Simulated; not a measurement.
**ThP (WC type): a single-point run**

Aim: a sound single-point run of ThP (WC type). The structure is shown as the input types it.

Computed with an electronic-structure code (DFT r2SCAN, scalar-relativistic, plane waves, PAW, unless a step's input says otherwise).

## 1. The structure to begin with

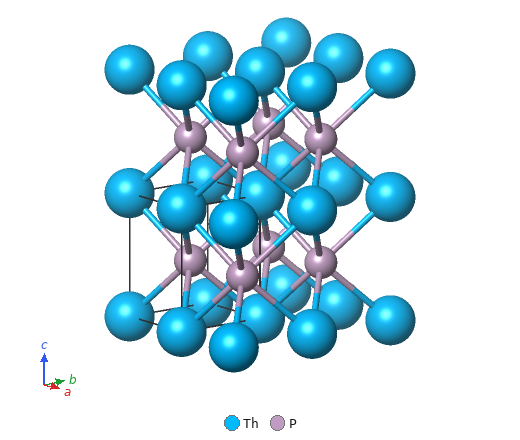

Start, viewed slightly off an axis; thorium blue, phosphorus pink. 2×2×2 cells are drawn. Atoms on the faces are drawn again on the opposite ones.

Structure file:

```xyz
2
Lattice="3.9657 0.0000 0.0000 -1.9829 3.4344 0.0000 0.0000 0.0000 3.7561" Properties=species:S:1:pos:R:3 pbc="T T T"
Th    0.0000    0.0000    0.0000
P     1.9829    1.1448    1.8781
```

## 2. The run

The input, input.yaml:

```yaml
crystal:
  lattice:
    - [3.9657426356, 0.0, 0.0]
    - [-1.9828713178, 3.4344338673, 0.0]
    - [0.0, 0.0, 3.7561465523]
  atoms:
    - { symbol: Th, position: [-3.700743415525e-17, 0.0, 0.0] }
    - { symbol: P, position: [0.6666666666667, 0.3333333333333, 0.5] }
basis:
  ecutwfc: 500
  ecutrho_ratio: 4
kpoints:
  mp_grid: { grid: [10, 10, 10], kspacing: 0.3 }
hamiltonian:
  xc: r2scan
scf:
  occupations: { method: gaussian, width: 0.05 }
  max_iter: 100
output:
  forces: true
  stress: true
```

The run is started by

```console
$ dft run input.yaml --threads 2 --pin off --max-ram 3072MiB --backend cpu --events-out ev --progress --plain --runs-dir out
```

**Question.** How will this run end, and is anything wrong with its input?

The program refused the input before any cycle. Its message: «invalid value for `kpoints.mp_grid.kspacing`: mutually exclusive with `grid` — set one or the other»

Look at the input: kpoints.mp_grid.kspacing is 0.3. The mesh can't be built from what was typed.

The cure: delete kpoints.mp_grid.kspacing.

Run time: the run behind this (2 atoms in its input) lasted 0.18 s of wall time on 2 threads of Arm Neoverse V1, with a peak memory of 0.091 GiB. The host was shared, so the time is rough. The program was a development build.
